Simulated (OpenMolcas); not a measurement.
# A workflow on Si3NH9 (trisilylamine)

Aim: the energy (HF/ANO-RCC-VDZ), then a single-point energy (CASSCF(4,4)/ANO-RCC-VDZ), then the energy (CASPT2(4,4)/ANO-RCC-VDZ) of Si3NH9 (trisilylamine). 

The results are computed with OpenMolcas 26.06.

## 1. Starting point

Si3NH9 has 13 atoms, charge 0, and is taken as a singlet. SMILES: `[SiH3]N([SiH3])[SiH3]`. The coordinates come from a GFN2-xTB relaxation.

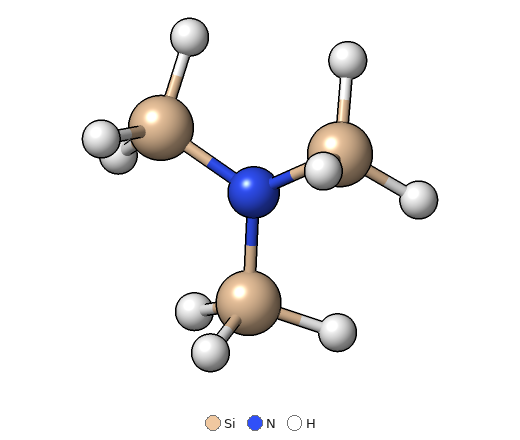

The structure, seen from a chosen angle (silicon light orange, nitrogen blue, hydrogen white).

## 2. A single-point energy at HF/ANO-RCC-VDZ (DKH2, RICD fitting) (run 1)

step1.input

```
* H9NSi3 Hartree-Fock

&GATEWAY
 Coord
 13
 bohr
 Si    -0.99898482     2.69909582    -1.57701425
 N     -0.25242962    -0.01952087     0.13180840
 Si     1.46011579     0.25962947     2.93451790
 Si    -0.50523718    -2.96188114    -1.33486474
 H     -3.17525012     2.10931230    -3.17184861
 H     -1.61698195     4.68279803     0.24288650
 H      1.15044637     3.47926925    -3.14667746
 H      1.00153595    -2.02096760     4.42222369
 H      4.16903819     0.51903218     2.39753333
 H      0.53690899     2.50160055     4.25575772
 H     -2.77984382    -2.91883318    -2.89974694
 H     -0.71318264    -4.86725420     0.65271140
 H      1.72386486    -3.46228062    -2.90728695
 Basis = ANO-RCC-VDZ
 Group = NoSym
 RICD

&SEWARD

&SCF
 PrOrbitals = 1 1
```

On the command line:

```console
export MOLCAS_MEM=1860
pymolcas step1.input > step1.log
```

Log:

```text
--- Start Module: gateway ---
[...]
--- Stop Module: gateway /rc=_RC_ALL_IS_WELL_ ---
--- Start Module: seward ---
[...]
      Basis functions           66
--- Stop Module: seward /rc=_RC_ALL_IS_WELL_ ---
[...]
--- Start Module: scf ---
[...]
       Convergence after  10 Iterations
[...]
::    Total SCF energy                               -928.2433672555
[...]
      Total spin, S                                     0.0000000000
[...]
      Total electronic charge=   58.000000
      Total            charge=   -0.000000
[...]
      Dipole Moment (debye):
      Origin of the operator (angstrom)=   -0.0221   -0.0017    0.0115
                   X=  1.1953E-01               Y=  4.8789E-03               Z= -6.1408E-02           Total=  1.3447E-01
      Quadrupole Moment (debye*angstrom):
[...]
--- Stop Module: scf /rc=_RC_ALL_IS_WELL_ ---
[...]
```

Run time: 3.3 s. Hardware: 1 thread of Arm Neoverse V1, shared host; peak memory 0.083 GiB.

## 3. A single-point energy at CASSCF(4,4)/ANO-RCC-VDZ (DKH2, RICD fitting) (run 2)

step2.inp

```
>>> EXPORT MOLCAS_PRINT=2

&GATEWAY
  Coord
  13
  bohr
  Si    -0.99898482     2.69909582    -1.57701425
  N     -0.25242962    -0.01952087     0.13180840
  Si     1.46011579     0.25962947     2.93451790
  Si    -0.50523718    -2.96188114    -1.33486474
  H     -3.17525012     2.10931230    -3.17184861
  H     -1.61698195     4.68279803     0.24288650
  H      1.15044637     3.47926925    -3.14667746
  H      1.00153595    -2.02096760     4.42222369
  H      4.16903819     0.51903218     2.39753333
  H      0.53690899     2.50160055     4.25575772
  H     -2.77984382    -2.91883318    -2.89974694
  H     -0.71318264    -4.86725420     0.65271140
  H      1.72386486    -3.46228062    -2.90728695
  Basis = ANO-RCC-VDZ
  Group = NoSym
  RICD

&SEWARD

&RASSCF
  FileOrb = $CurrDir/step1.ScfOrb
  Spin = 1
  Nactel = 4 0 0
  Inactive = 27
  Ras2 = 4
  OrbListing = Nothing
```

On the command line:

```console
export MOLCAS_MEM=1860
pymolcas step2.inp > step2.log
```

Log:

```text
--- Start Module: gateway ---
[...]
--- Stop Module: gateway /rc=_RC_ALL_IS_WELL_ ---
--- Start Module: seward ---
[...]
      Basis functions           66
--- Stop Module: seward /rc=_RC_ALL_IS_WELL_ ---
[...]
--- Start Module: rasscf ---
[...]
      Number of active orbitals                  4
[...]
      Spin quantum number                      0.0
[...]
      Active orbitals                            4
[...]
      Number of CSFs                            20
[...]
      Number of root(s) required                 1
[...]
      Convergence after 35 iterations
[...]
      printout of CI-coefficients larger than  0.05 for root  1
      energy=    -928.269732
      conf/sym  1111     Coeff  Weight
             1  2200  -0.99138 0.98283
             8  2002   0.08188 0.00670
            12  0220   0.10116 0.01023
      Natural orbitals and occupation numbers for root  1
      sym 1:   1.979229   1.986281   0.020748   0.013742
      ************************************************************************************************************************
      *                                                    Final results                                                     *
[...]
::    RASSCF root number  1 Total energy:   -928.26973244
[...]
      Total electronic charge=   58.000000
      Total            charge=   -0.000000
[...]
      Dipole Moment (debye):
      Origin of the operator (angstrom)=   -0.0221   -0.0017    0.0115
                   X=  7.6699E-04               Y= -1.2109E-02               Z= -1.1270E-01           Total=  1.1335E-01
      Quadrupole Moment (debye*angstrom):
[...]
--- Stop Module: rasscf /rc=_RC_ALL_IS_WELL_ ---
[...]
```

It took 5.7 s on 1 thread of Arm Neoverse V1, shared host; peak memory 0.083 GiB.

## 4. A single-point energy at CASPT2(4,4)/ANO-RCC-VDZ (DKH2, RICD fitting, ipea shift 0.25 Eh, pt2 variant SS) (run 3)

step3.input

```
&GATEWAY
COORD
13
bohr
Si    -0.99898482     2.69909582    -1.57701425
N     -0.25242962    -0.01952087     0.13180840
Si     1.46011579     0.25962947     2.93451790
Si    -0.50523718    -2.96188114    -1.33486474
H     -3.17525012     2.10931230    -3.17184861
H     -1.61698195     4.68279803     0.24288650
H      1.15044637     3.47926925    -3.14667746
H      1.00153595    -2.02096760     4.42222369
H      4.16903819     0.51903218     2.39753333
H      0.53690899     2.50160055     4.25575772
H     -2.77984382    -2.91883318    -2.89974694
H     -0.71318264    -4.86725420     0.65271140
H      1.72386486    -3.46228062    -2.90728695
BASIS=ANO-RCC-VDZ
GROUP=NoSym
RICD
&SEWARD
&RASSCF
FILEORB=$CurrDir/step2.RasOrb
SPIN=1
NACTEL=4 0 0
INACTIVE=27
RAS2=4
ORBLISTING=Nothing
&CASPT2
IMAGINARY=0.2
```

On the command line:

```console
export MOLCAS_MEM=1860
pymolcas step3.input > step3.log
```

Log:

```text
--- Start Module: gateway ---
[...]
--- Stop Module: gateway /rc=_RC_ALL_IS_WELL_ ---
[...]
      Basis functions           66
[...]
--- Start Module: rasscf ---
[...]
      Number of active orbitals                  4
[...]
      Spin quantum number                      0.0
[...]
      Active orbitals                            4
[...]
      Number of CSFs                            20
[...]
      Number of root(s) required                 1
[...]
      Convergence after  4 iterations
[...]
      printout of CI-coefficients larger than  0.05 for root  1
      energy=    -928.269732
      conf/sym  1111     Coeff  Weight
             1  2200  -0.99138 0.98283
             8  2002   0.08188 0.00670
            12  0220   0.10116 0.01023
      Natural orbitals and occupation numbers for root  1
      sym 1:   1.979229   1.986281   0.020748   0.013742
      ************************************************************************************************************************
      *                                                    Final results                                                     *
[...]
::    RASSCF root number  1 Total energy:   -928.26973244
[...]
      Total electronic charge=   58.000000
      Total            charge=   -0.000000
[...]
      Dipole Moment (debye):
      Origin of the operator (angstrom)=   -0.0221   -0.0017    0.0115
                   X=  7.6200E-04               Y= -1.2114E-02               Z= -1.1270E-01           Total=  1.1335E-01
      Quadrupole Moment (debye*angstrom):
[...]
--- Stop Module: rasscf /rc=_RC_ALL_IS_WELL_ ---
[...]
--- Start Module: caspt2 ---
[...]
      E2 (Variational):          -0.2579626399
      Total energy:            -928.5276950777
[...]
      Reference weight:           0.90107
[...]
::    CASPT2 Root  1     Total energy:   -928.52769508
[...]
--- Stop Module: caspt2 /rc=_RC_ALL_IS_WELL_ ---
[...]
```

Run time: 4.2 s. Hardware: 1 thread of Arm Neoverse V1, shared host; peak memory 0.083 GiB.

## 5. Outcome

| quantity | value |
| --- | --- |
| run 1, HF/ANO-RCC-VDZ: total energy | -928.24337 Eh |
| run 1, HF/ANO-RCC-VDZ: dipole moment | 0.13 D |
| run 1, HF/ANO-RCC-VDZ: HOMO energy | -10.30 eV |
| run 1, HF/ANO-RCC-VDZ: LUMO energy | 2.27 eV |
| run 1, HF/ANO-RCC-VDZ: HOMO–LUMO gap | 12.57 eV |
| run 2, CASSCF(4,4)/ANO-RCC-VDZ: total energy | -928.26973 Eh |
| run 2, CASSCF(4,4)/ANO-RCC-VDZ: dipole moment (CASSCF density) | 0.11 D |
| run 3, CASPT2(4,4)/ANO-RCC-VDZ: total energy | -928.52770 Eh |
| run 3, CASPT2(4,4)/ANO-RCC-VDZ: dipole moment (CASSCF density) | 0.11 D |

Mulliken charges (run 1, HF/ANO-RCC-VDZ) run from -1.65 on N2 to +1.28 on Si3. Mulliken charges (run 2, CASSCF(4,4)/ANO-RCC-VDZ) run from -1.63 on N2 to +1.27 on Si3; they depend strongly on the basis. Mulliken charges (run 3, CASPT2(4,4)/ANO-RCC-VDZ) of the CASSCF density run from -1.63 on N2 to +1.27 on Si3.
